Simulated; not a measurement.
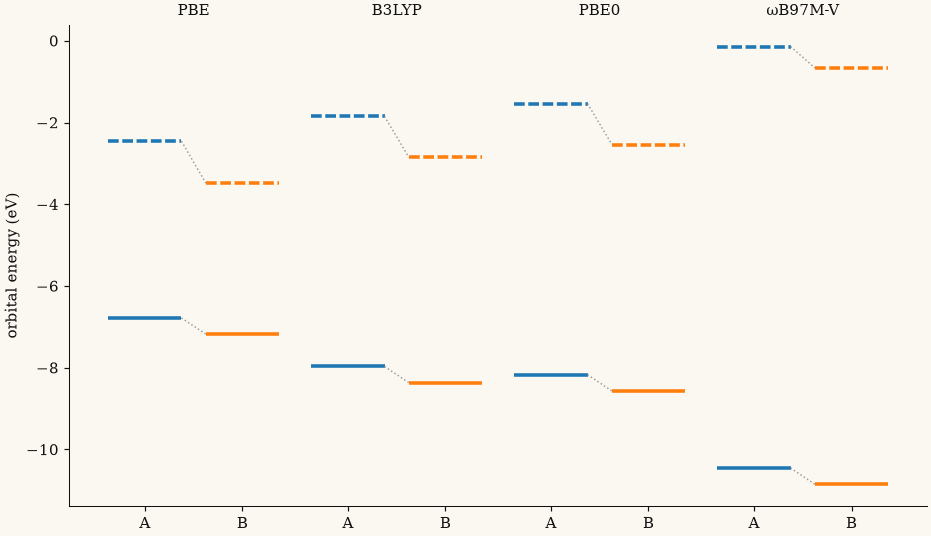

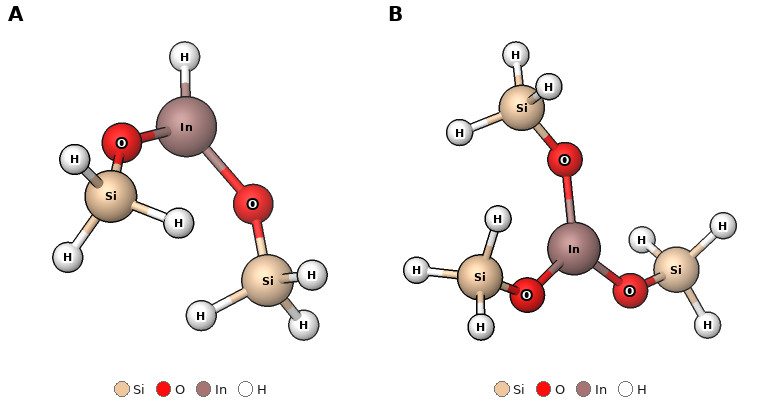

One change: A, InSi₂H₇O₂ (SMILES [SiH3][O][InH][O][SiH3]), becomes B, InSi₃H₉O₃ (SMILES [SiH3][O][In]([O][SiH3])[O][SiH3]). H on In is replaced by SiH₃O (bound through O). HOMO (solid) and LUMO (dashed) computed in def2-TZVPP at PBE0-D4/def2-TZVP geometries, both minima by their frequencies, gas phase.

> What does the change do to HOMO and LUMO?

PBE: the HOMO falls by 0.40 eV, the LUMO falls by 1.03 eV, and the separation goes from 4.33 to 3.70 eV. B3LYP: the HOMO falls by 0.40 eV, the LUMO falls by 1.00 eV, and the separation goes from 6.12 to 5.51 eV. PBE0: the HOMO falls by 0.40 eV, the LUMO falls by 1.00 eV, and the separation goes from 6.63 to 6.03 eV. ωB97M-V: the HOMO falls by 0.40 eV, the LUMO falls by 0.52 eV, and the separation goes from 10.31 to 10.19 eV.

> Do the functionals agree on the effect?

They agree on the direction for both levels; the HOMO shift lies between −0.40 and −0.40 eV and the LUMO shift between −1.03 and −0.52 eV, while the separations themselves differ by up to 6.5 eV between functionals.

Caveats: core potentials past krypton; spin-orbit coupling is left out, and with In it can shift these values; one conformer of each flexible molecule.
